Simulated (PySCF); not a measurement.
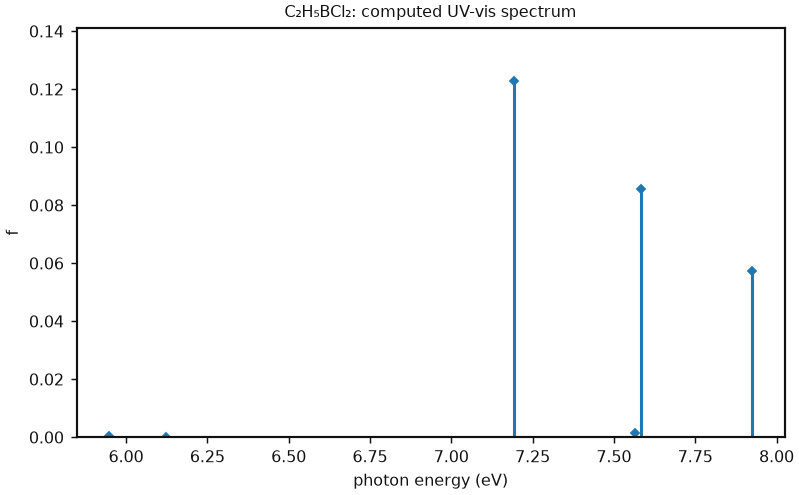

Computed absorption of C₂H₅BCl₂, SMILES CCB(Cl)Cl. Vertical TDDFT excitations, PBE0/def2-SVPD with PySCF, at a GFN2-xTB geometry (no frequency check), gas phase. The lowest 6 singlet states are shown.

Q: Where is the lowest singlet, and is it bright?

A: S1 lies at 5.95 eV (208 nm) with f = 0.000, mainly HOMO → LUMO (98 %); it is dark or nearly so.

Q: Which of the computed transitions is the brightest, and what character does the calculation give it?

A: S3 at 7.19 eV (172 nm), f = 0.123, mainly HOMO−2 → LUMO (96 %).

Q: Does any vertical transition fall in the visible?

A: No singlet lies below 3.1 eV (beyond 400 nm), so at this level no vertical transition falls in the visible.

Known limits of this run: the tight-binding geometry is rougher than a DFT one and adds to the error; one conformer of a flexible molecule; core orbitals are frozen in the response.

The TDDFT PBE0/def2-SVPD run behind this (10 atoms in its input) took 23 s of wall time on one thread of Arm Neoverse N1, with a peak memory of 0.67 GiB. The host was shared with other jobs, which can slow a run.
